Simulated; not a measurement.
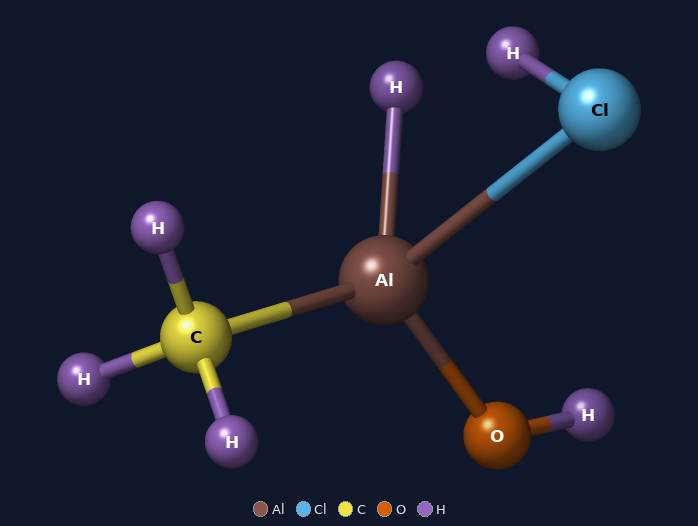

The computed structure is the end point of a PBE0-D4/def2-TZVP saddle-point search. Properties computed with CCSD(T)/CBS estimate, frozen core: MP2 correlation extrapolated from def2-TZVPP and def2-QZVPP, CCSD(T) minus MP2 from the smaller set.

**What is the T1 diagnostic?**

0.011.
